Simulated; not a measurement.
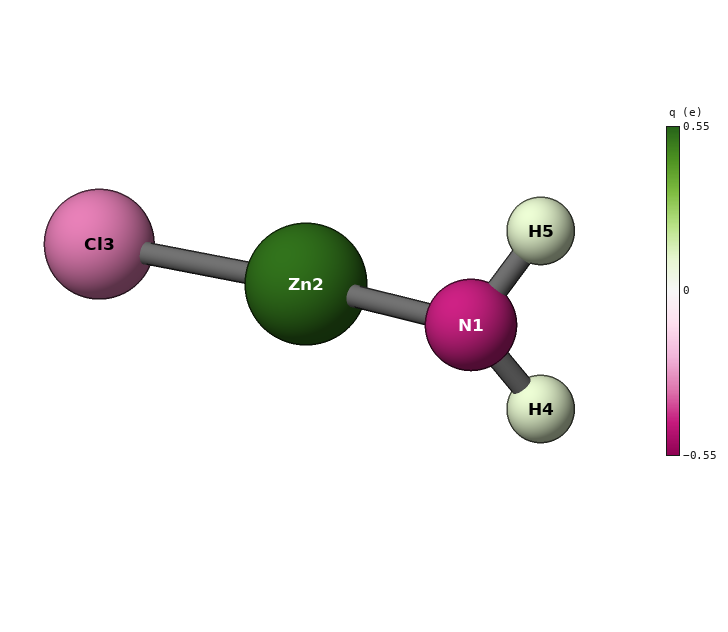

Atoms are coloured by their Mulliken charges. Computed geometry: PBE-D4/def2-SVP optimisation. No frequency run is at hand to confirm it as a minimum. Method: RKS PBE-D4/def2-SVP.

List the Mulliken charges.

```
atom  value (e)
  N1      −0.43
 Zn2       0.52
 Cl3      −0.32
  H4       0.11
  H5       0.11
```

Mulliken values depend strongly on the basis set and can even reverse the polarity of a bond.

The run behind this (5 atoms in its input) took 7.5 s on 4 threads (processor not recorded). The program was a development build.
